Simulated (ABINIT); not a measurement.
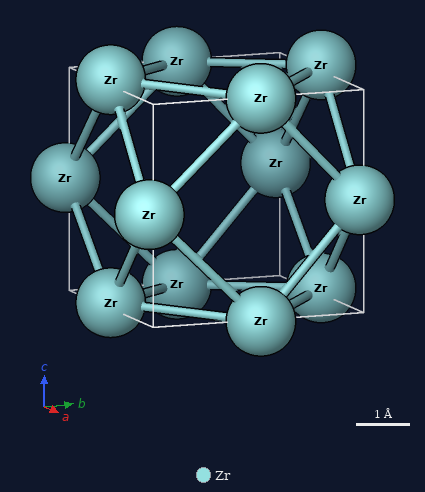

*The structure (ball-and-stick view of the cell of the calculation, seen slightly off an axis). An atom can appear more than once, as a periodic image.*

Near neighbours in the periodic cell (some may lie outside the picture): Zr has 8 Zr at 2.93 to 3.15 Å.

**Phonon calculation of Zr (part 1 of 3)**

- system: Zr (3 atoms in the cell)
- method: Kohn-Sham DFT of a periodic cell, LDA, HGH LDA, no spin polarisation (ABINIT 10.8.3)

The structure was built on a prototype by a generator; it need not be a known phase.

**Input**
```
# Datasets
ndtset 2

# Pseudopotentials
pp_dirpath "./"
pseudos "Zr.hgh"

# Structure
acell 3*1.0
rprim
     8.1241782742     0.0000000000     0.0000000000
     0.0000000000     8.1241782742     0.0000000000
     0.0000000000     0.0000000000     8.1241782742
ntypat 1
znucl 40
natom 3
typat 1 1 1
chkprim 0
chksymtnons 0
tolsym 1.0e-6
xred
   0.4965210000  -0.0010000000   0.0271760000
   0.0005980000   0.5116140000  -0.0065960000
  -0.0113160000  -0.0139670000   0.5047960000

# Plane-wave basis
ecut 489.804952 eV

# k points
ngkpt 8 8 8
nshiftk 1
shiftk 0.0 0.0 0.0

# Exchange and correlation
ixc 7

# Bands and occupations
nband 14
occopt 3
tsmear 0.00367493

# SCF cycle
nstep 80

# Output
prteig 0
prtebands 0
prtwf 0
prtden 0
prtpot 0

# Dataset 1: ground state
kptopt1 1
tolvrs1 1.0e-15
prtwf1 1
tolwfr1 1.0e-14
nbdbuf1 4
nline1 6

# Dataset 2: response at q = 0 to atomic displacements
rfphon2 1
rfatpol2 1 3
rfdir2 1 1 1
getwfk2 1
kptopt2 2
nqpt2 1
qpt2 0.0 0.0 0.0
tolvrs2 1.0e-8
```

**File mrgddb.in**
```
merged_DDB
Zr
2
runo_DS1_DDB
runo_DS2_DDB
```

**File anaddb.abi**
```
ddb_filepath "merged_DDB"
output_file "anaddb.abo"
outdata_prefix "ana"
asr 1
chneut 0
dipdip 0
dieflag 0
enunit 0
eivec 1
nph1l 1
qph1l 0.0 0.0 0.0 1.0
```

Launched with:
```bash
abinit run.abi > log 2>&1
mrgddb < mrgddb.in > mrgddb.log 2>&1
anaddb anaddb.abi > anaddb.log 2>&1
```

**What the program printed**
```
.Version 10.8.3 of ABINIT
 DATASET    1 : space group P1 (#  1); Bravais aP (primitive triclinic)
================================================================================
 Values of the parameters that define the memory need for DATASET  1.
     intxc =       0    ionmov =       0      iscf =       7    lmnmax =       7
     lnmax =       7     mgfft =      32  mpssoang =       3    mqgrid =    3001
     natom =       3  nloc_mem =       1    nspden =       1   nspinor =       1
    nsppol =       1      nsym =       1    n1xccc =       0    ntypat =       1
    occopt =       3   xclevel =       1
       mpw =        1980          nfft =       32768          nkpt =         260
================================================================================
================================================================================

 DATASET    2 : space group P1 (#  1); Bravais aP (primitive triclinic)
================================================================================
 Values of the parameters that define the memory need for DATASET  2 (RF).
     intxc =       0      iscf =       7    lmnmax =       7     lnmax =       7
     mgfft =      32  mpssoang =       3    mqgrid =    3001     natom =       3
  nloc_mem =       1    nspden =       1   nspinor =       1    nsppol =       1
      nsym =       1    n1xccc =       0    ntypat =       1    occopt =       3
   xclevel =       1
      nfft =       32768          nkpt =         260
================================================================================
================================================================================

--------------------------------------------------------------------------------
------------- Echo of variables that govern the present computation ------------
--------------------------------------------------------------------------------
 -outvars: echo values of preprocessed input variables --------
            acell      1.0000000000E+00  1.0000000000E+00  1.0000000000E+00 Bohr
              amu      9.12240000E+01
          chkprim           0
      chksymtnons           0
             ecut      1.80000000E+01 Hartree
           getwfk1          0
           getwfk2          1
                       outvar_i_n : Printing only first  50 k-points.
              ixc           7
           jdtset        1    2
                       outvar_i_n : Printing only first  50 k-points.
           kptopt1          1
           kptopt2          2
         kptrlatt        8    0    0      0    8    0      0    0    8
          kptrlen      6.49934262E+01
            natom           3
            nband          14
           nbdbuf1          4
           nbdbuf2          2
           ndtset           2
            ngfft          32      32      32
             nkpt         260
            nline1          6
            nline2          4
             nqpt1          0
             nqpt2          1
            nstep          80
             nsym           1
           ntypat           1
                       prtocc : prtvol=0, do not print more k-points.
           occopt           3
        optdriver1          0
        optdriver2          1
           prtden           0
        prtebands           0
           prteig           0
            prtwf1          1
            prtwf2          0
           rfphon1          0
           rfphon2          1
            rprim      8.1241782742E+00  0.0000000000E+00  0.0000000000E+00
                       0.0000000000E+00  8.1241782742E+00  0.0000000000E+00
                       0.0000000000E+00  0.0000000000E+00  8.1241782742E+00
          spgroup           1
           tolsym      1.00000000E-06
           tolvrs1     1.00000000E-15
           tolvrs2     1.00000000E-08
           tolwfr1     1.00000000E-14
           tolwfr2     0.00000000E+00
           tsmear      3.67493000E-03 Hartree
            typat      1  1  1
                       outvars : Printing only first  50 k-points.
           xangst      2.1346083253E+00 -4.2991299971E-03  1.1683315680E-01
                       2.5708797383E-03  2.1994950943E+00 -2.8357061461E-02
                      -4.8648955047E-02 -6.0045948670E-02  2.1701836260E+00
            xcart      4.0338251209E+00 -8.1241782742E-03  2.2078266878E-01
                       4.8582586080E-03  4.1564433436E+00 -5.3587079897E-02
                      -9.1933201351E-02 -1.1347039796E-01  4.1010526961E+00
             xred      4.9652100000E-01 -1.0000000000E-03  2.7176000000E-02
                       5.9800000000E-04  5.1161400000E-01 -6.5960000000E-03
                      -1.1316000000E-02 -1.3967000000E-02  5.0479600000E-01
            znucl       40.00000

================================================================================

 chkinp: Checking input parameters for consistency, jdtset=   1.

 chkinp: Checking input parameters for consistency, jdtset=   2.

================================================================================
== DATASET  1 ==================================================================

--- !DatasetInfo
iteration_state: {dtset: 1, }
dimensions: {natom: 3, nkpt: 260, mband: 14, nsppol: 1, nspinor: 1, nspden: 1, mpw: 1980, }
cutoff_energies: {ecut:  18.0, pawecutdg:  -1.0, }
electrons: {nelect:   1.20000000E+01, charge:   0.00000000E+00, occopt:   3.00000000E+00, tsmear:   3.67493000E-03, }
meta: {optdriver: 0, ionmov: 0, optcell: 0, iscf: 7, paral_kgb: 0, }
...

 Exchange-correlation functional for the present dataset will be:
  LDA: Perdew-Wang 92 LSD fit to Ceperley-Alder data - ixc=7
  J.P.Perdew and Y.Wang, PRB 45, 13244 (1992)

 Real(R)+Recip(G) space primitive vectors, cartesian coordinates (Bohr,Bohr^-1):
 R(1)=  8.1241783  0.0000000  0.0000000  G(1)=  0.1230894  0.0000000  0.0000000
 R(2)=  0.0000000  8.1241783  0.0000000  G(2)=  0.0000000  0.1230894  0.0000000
 R(3)=  0.0000000  0.0000000  8.1241783  G(3)=  0.0000000  0.0000000  0.1230894
 Unit cell volume ucvol=  5.3621423E+02 bohr^3
 Angles (23,13,12)=  9.00000000E+01  9.00000000E+01  9.00000000E+01 degrees

 getcut: wavevector=  0.0000  0.0000  0.0000  ngfft=  32  32  32
         ecut(hartree)=     18.000   => boxcut(ratio)=   2.06238

--- Pseudopotential description ------------------------------------------------
- pspini: atom type   1  psp file is ./Zr.hgh
  40.00000   4.00000     10605                znucl, zion, pspdat
    3    1    2    0      2001   0.00000      pspcod,pspxc,lmax,lloc,mmax,r2well

 pspatm : COMMENT -
  the projectors are not normalized,
  so that the KB energies are not consistent with
  definition in PRB44, 8503 (1991).
  However, this does not influence the results obtained hereafter.

   3.21739649E+02                                ecore*ucvol(ha*bohr**3)
--------------------------------------------------------------------------------

================================================================================

--- !BeginCycle
iteration_state: {dtset: 1, }
solver: {iscf: 7, nstep: 80, nline: 6, wfoptalg: 0, }
tolerances: {tolwfr: 1.00E-14, tolvrs: 1.00E-15, }
...

     iter   Etot(hartree)      deltaE(h)  residm     vres2
 ETOT  1  -9.0883070958979    -9.088E+00 3.314E-03 2.031E+02
 ETOT  2  -9.1459452440481    -5.764E-02 7.372E-06 1.039E+01
 ETOT  3  -9.1483325750330    -2.387E-03 5.195E-05 3.692E+00
 ETOT  4  -9.1494965555794    -1.164E-03 7.716E-06 5.252E-01
 ETOT  5  -9.1496421997246    -1.456E-04 1.544E-06 1.577E-01
 ETOT  6  -9.1497061030324    -6.390E-05 2.429E-07 5.971E-04
 ETOT  7  -9.1497061223019    -1.927E-08 2.169E-09 3.660E-04
 ETOT  8  -9.1497062738888    -1.516E-07 7.514E-10 8.566E-06
 ETOT  9  -9.1497062772873    -3.399E-09 2.362E-11 4.583E-07
 ETOT 10  -9.1497062774639    -1.766E-10 1.231E-12 7.609E-09
 ETOT 11  -9.1497062774665    -2.643E-12 1.957E-14 2.455E-11
 ETOT 12  -9.1497062774665     4.263E-14 8.575E-15 1.368E-12
 ETOT 13  -9.1497062774665    -2.665E-14 8.680E-15 7.178E-14
 ETOT 14  -9.1497062774665    -1.066E-14 8.714E-15 3.634E-15
 ETOT 15  -9.1497062774665     4.619E-14 8.719E-15 2.409E-16

 At SCF step   15  max residual=  8.72E-15 < tolwfr=  1.00E-14 AND vres2   =  2.41E-16 < tolvrs=  1.00E-15 =>converged.

 Cartesian components of stress tensor (hartree/bohr^3)
  sigma(1 1)=  2.28263854E-04  sigma(3 2)=  6.41016887E-06
  sigma(2 2)=  2.30820990E-04  sigma(3 1)= -5.28157294E-06
  sigma(3 3)=  2.25364000E-04  sigma(2 1)=  9.87960458E-07

--- !ResultsGS
iteration_state: {dtset: 1, }
comment   : Summary of ground state results
lattice_vectors:
- [  8.1241783,   0.0000000,   0.0000000, ]
- [  0.0000000,   8.1241783,   0.0000000, ]
- [  0.0000000,   0.0000000,   8.1241783, ]
lattice_lengths: [   8.12418,    8.12418,    8.12418, ]
lattice_angles: [ 90.000,  90.000,  90.000, ] # degrees, (23, 13, 12)
lattice_volume:   5.3621423E+02
convergence: {deltae:  4.619E-14, res2:  2.409E-16, residm:  8.719E-15, diffor: null, }
etotal    :  -9.14970628E+00
entropy   :   0.00000000E+00
fermie    :   1.77477850E-01
cartesian_stress_tensor: # hartree/bohr^3
- [  2.28263854E-04,   9.87960458E-07,  -5.28157294E-06, ]
- [  9.87960458E-07,   2.30820990E-04,   6.41016887E-06, ]
- [ -5.28157294E-06,   6.41016887E-06,   2.25364000E-04, ]
pressure_GPa:  -6.7124E+00
xred      :
- [  4.9652E-01,  -1.0000E-03,   2.7176E-02, Zr]
- [  5.9800E-04,   5.1161E-01,  -6.5960E-03, Zr]
- [ -1.1316E-02,  -1.3967E-02,   5.0480E-01, Zr]
cartesian_forces: # hartree/bohr
- [ -1.06171640E-03,   3.33745670E-03,  -7.43392925E-03, ]
- [ -1.41532049E-03,  -1.09127388E-02,   4.31535439E-03, ]
- [  2.47703689E-03,   7.57528206E-03,   3.11857486E-03, ]
force_length_stats: {min:   8.21761298E-03, max:   1.18200373E-02, mean:   9.53201499E-03, }
...

 Integrated electronic density in atomic spheres:
 ------------------------------------------------
 Atom  Sphere_radius  Integrated_density
    1        2.00000          1.17576254
    2        2.00000          1.18063525
    3        2.00000          1.18979695
================================================================================

 ----iterations are completed or convergence reached----

 Mean square residual over all n,k,spin=   27.846E-16; max=  87.194E-16
 reduced coordinates (array xred) for    3 atoms
       0.496521000000     -0.001000000000      0.027176000000
       0.000598000000      0.511614000000     -0.006596000000
      -0.011316000000     -0.013967000000      0.504796000000
 rms dE/dt=  4.5354E-02; max dE/dt=  8.8664E-02; dE/dt below (all hartree)
    1       0.008616860892     -0.027106903067      0.060399201030
    2       0.011489603506      0.088664225247     -0.035054073877
    3      -0.020132601775     -0.061535751797     -0.025331223626

 cartesian coordinates (angstrom) at end:
    1      2.13460832529174    -0.00429912999710     0.11683315680128
    2      0.00257087973827     2.19949509433802    -0.02835706146089
    3     -0.04864895504722    -0.06004594866954     2.17018362601777

 cartesian forces (hartree/bohr) at end:
    1     -0.00106171640498     0.00333745669774    -0.00743392925199
    2     -0.00141532048864    -0.01091273875673     0.00431535439063
    3      0.00247703689362     0.00757528205899     0.00311857486136
 frms,max,avg= 5.5825976E-03 1.0912739E-02   1.072E-06 -8.850E-07 -5.705E-07 h/b

 cartesian forces (eV/Angstrom) at end:
    1     -0.05459565265457     0.17161892362682    -0.38226801186948
    2     -0.07277870571681    -0.56115558908080     0.22190444480996
    3      0.12737435837139     0.38953666545398     0.16036356705951
 frms,max,avg= 2.8706871E-01 5.6115559E-01   5.515E-05 -4.551E-05 -2.933E-05 e/A
 length scales=  1.000000000000  1.000000000000  1.000000000000 bohr
              =  0.529177210544  0.529177210544  0.529177210544 angstroms
 Fermi (or HOMO) energy (hartree) =   0.17748   Average Vxc (hartree)=  -0.31959
 Eigenvalues (hartree) for nkpt= 260  k points:
 kpt#   1, nband= 14, wtk=  0.00195, kpt=  0.0000  0.0000  0.0000 (reduced coord)
  -0.00610    0.06711    0.12184    0.12262    0.12273    0.12289    0.12405    0.29178
   0.29256    0.29354    0.33263    0.33664    0.34022    0.36405
      occupation numbers for kpt#   1
   2.00000    2.00000    2.00000    2.00000    2.00000    2.00000    2.00000    0.00000
   0.00000    0.00000    0.00000    0.00000    0.00000    0.00000
 prteigrs : prtvol=0 or 1, do not print more k-points.
```

Run time: a run of the LDA phonon calculation behind this needed 37 min of wall time on one thread of Arm Neoverse V1. The host was shared with other jobs, which can slow a run.
